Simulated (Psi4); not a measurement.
# GeH3Cl (SMILES [Cl][GeH3]): BP86/pcseg-4 (density fitting, sweep point 5)

Aim: the vertical electron affinity of GeH3Cl at BP86/pcseg-4 (density fitting, sweep point 5), from 2 runs. 

Program for the calculation: Psi4 1.11.

## (1) The molecule

The species is GeH3Cl (5 atoms), meant as a singlet with charge 0. As SMILES, `[Cl][GeH3]`. Geometry: relaxed at PBE0-D4/def2-TZVP.

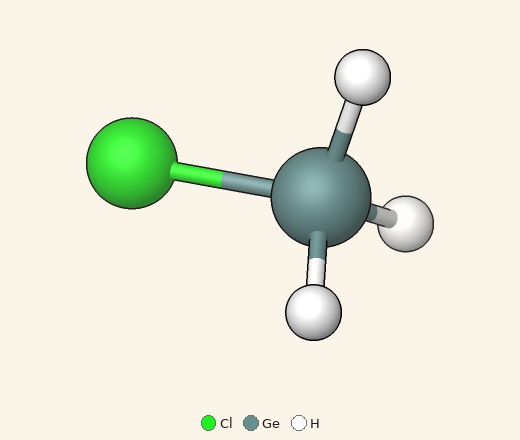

Viewed from a chosen angle; chlorine green, germanium teal, hydrogen white.

## (2) The energy at BP86/pcseg-4 (density fitting, sweep point 5)

File job.in:

```
memory 1600 MB

molecule system {
  0 1
  Cl    -3.54474826    -0.04743213     1.21188136
  Ge     0.30575769    -0.02626719    -0.11451740
  H      0.30311207     1.24003828    -2.71761514
  H      1.16974047    -2.78488939    -0.26569549
  H      1.86043537     1.47946658     1.80790098
  units bohr
  symmetry c1
}

set globals {
  basis pcseg-4
  puream true
  scf_type df
  dft_radial_points 99
  dft_spherical_points 590
}

e_tot, wfn = energy('bp86', return_wfn=True)
```

Launch:

```bash
$ psi4 -n 1 job.in job.out
```

job.out:

```text
[...]
  Running in c1 symmetry.
[...]
  Nuclear repulsion =  176.393822154375727
[...]
  Multiplicity = 1
[...]
  Nalpha       = 26
  Nbeta        = 26
[...]
    Number of basis functions: 399
[...]
   @DF-RKS iter   1: -2537.43599347820827   -9.87949e-01   8.65012e-03 DIIS/ADIIS
[...]
   @DF-RKS iter  10: -2539.43898544173544   -4.84779e-08   9.38517e-08 DIIS
[...]
    Orbital Energies [Eh]
    ---------------------
    Doubly Occupied:
       1A   -397.111105     2A   -100.697047     3A    -49.150147
       4A    -43.756277     5A    -43.754866     6A    -43.754866
       7A     -9.172660     8A     -6.992770     9A     -6.985780
      10A     -6.985780    11A     -5.997041    12A     -4.215414
      13A     -4.210965    14A     -4.210965    15A     -1.124420
      16A     -1.121565    17A     -1.121565    18A     -1.118384
      19A     -1.118384    20A     -0.745433    21A     -0.523672
      22A     -0.346952    23A     -0.344713    24A     -0.344703
      25A     -0.277176    26A     -0.277173
[...]
  @DF-RKS Final Energy: -2539.43898544173544
   => Energetics <=
    Nuclear Repulsion Energy =            176.3938221543757265
    One-Electron Energy =               -3884.2778006500161609
    Two-Electron Energy =                1277.1987753059722763
    DFT Exchange-Correlation Energy =    -108.7537822520675235
    Empirical Dispersion Energy =           0.0000000000000000
    VV10 Nonlocal Energy =                  0.0000000000000000
    Total Energy =                      -2539.4389854417354400
[...]
 Multipole Moments:
 ------------------------------------------------------------------------------------
     Multipole            Electronic (a.u.)      Nuclear  (a.u.)        Total (a.u.)
 ------------------------------------------------------------------------------------
 L = 1.  Multiply by 2.5417464519 to convert [e a0] to [Debye]
 Dipole X            :          2.3134429           -1.6106043            0.7028386
 Dipole Y            :          0.0126138           -0.0087801            0.0038337
 Dipole Z            :         -0.7971974            0.5550220           -0.2421754
 Magnitude           :                                                    0.7434015
[...]
```

Run time: 47 s. Hardware: 1 thread of Intel Xeon 6975P-C (Granite Rapids), shared host; peak memory 1.5 GiB.

## (3) The doublet anion

File input.dat:

```
memory 1600 mb

molecule system {
  -1 2
  Cl    -3.54474826    -0.04743213     1.21188136
  Ge     0.30575769    -0.02626719    -0.11451740
  H      0.30311207     1.24003828    -2.71761514
  H      1.16974047    -2.78488939    -0.26569549
  H      1.86043537     1.47946658     1.80790098
  units au
  symmetry c1
}

set basis pcseg-4
set reference uks
set puream true
set scf_type df
set dft_radial_points 99
set dft_spherical_points 590
set maxiter 150

e_tot, wfn = energy("bp86", return_wfn=True)
print_variables()
```

Launch:

```bash
$ psi4 -i input.dat -o output.dat -n 1
```

output.dat:

```text
[...]
  Running in c1 symmetry.
[...]
  Nuclear repulsion =  176.393822154375727
[...]
  Multiplicity = 2
[...]
  Nalpha       = 27
  Nbeta        = 26
[...]
    Number of basis functions: 399
[...]
   @DF-UKS iter   1: -2537.08745315155147   -6.39408e-01   8.90898e-03 DIIS/ADIIS
[...]
   @DF-UKS iter  12: -2539.42467685660358   -8.07772e-07   5.17133e-07 DIIS
[...]
   @S^2 Observed:                7.504123908E-01
[...]
    Orbital Energies [Eh]
    ---------------------
    Alpha Occupied:
       1A   -396.925529     2A   -100.529417     3A    -48.965377
       4A    -43.571573     5A    -43.570012     6A    -43.570012
       7A     -9.006186     8A     -6.825336     9A     -6.819778
      10A     -6.819777    11A     -5.812320    12A     -4.030983
      13A     -4.026257    14A     -4.026256    15A     -0.940581
      16A     -0.937665    17A     -0.937665    18A     -0.934339
      19A     -0.934339    20A     -0.583819    21A     -0.350887
      22A     -0.182427    23A     -0.176800    24A     -0.176790
      25A     -0.117557    26A     -0.117552    27A      0.077064
    Alpha Virtual:
[...]
  @DF-UKS Final Energy: -2539.42467685660358
   => Energetics <=
    Nuclear Repulsion Energy =            176.3938221543757265
    One-Electron Energy =               -3893.3972041150964287
    Two-Electron Energy =                1286.4853052703008416
    DFT Exchange-Correlation Energy =    -108.9066001661842193
    Empirical Dispersion Energy =           0.0000000000000000
    VV10 Nonlocal Energy =                  0.0000000000000000
    Total Energy =                      -2539.4246768566035826
[...]
 Multipole Moments:
 ------------------------------------------------------------------------------------
     Multipole            Electronic (a.u.)      Nuclear  (a.u.)        Total (a.u.)
 ------------------------------------------------------------------------------------
 L = 1.  Multiply by 2.5417464519 to convert [e a0] to [Debye]
 Dipole X            :         -0.4400247           -1.6106043           -2.0506289
 Dipole Y            :         -0.0022970           -0.0087801           -0.0110771
 Dipole Z            :          0.1514600            0.5550220            0.7064820
 Magnitude           :                                                    2.1689441
[...]
```

Wall time 86 s (1 thread of Intel Xeon 6975P-C (Granite Rapids), shared host); peak memory 1.5 GiB.

## (4) Summary of results

At BP86/pcseg-4 (density fitting, sweep point 5):

| quantity | value |
| --- | --- |
| singlet GeH3Cl: total energy | -2539.43899 Eh |
| singlet GeH3Cl: dipole moment | 1.89 D |
| singlet GeH3Cl: HOMO energy | -7.54 eV |
| singlet GeH3Cl: LUMO energy | -1.52 eV |
| singlet GeH3Cl: HOMO–LUMO gap | 6.03 eV |
| doublet anion: total energy | -2539.42468 Eh |
| doublet anion: HOMO energy (highest over α and β) | 2.10 eV |
| doublet anion: LUMO energy (lowest over α and β) | 2.64 eV |
| doublet anion: ⟨S²⟩ | 0.750 |
| vertical electron affinity (to the doublet anion) | -0.389 eV |

In words: The anion lies 0.39 eV (37.6 kJ/mol) above the neutral: the electron isn't bound at this level, and such a value depends on the basis. Without diffuse functions anions come out too high. The HOMO (doublet anion) lies at positive energy, 2.10 eV, as semi-local functionals often give for anions; only total energies tell whether the electron is bound.
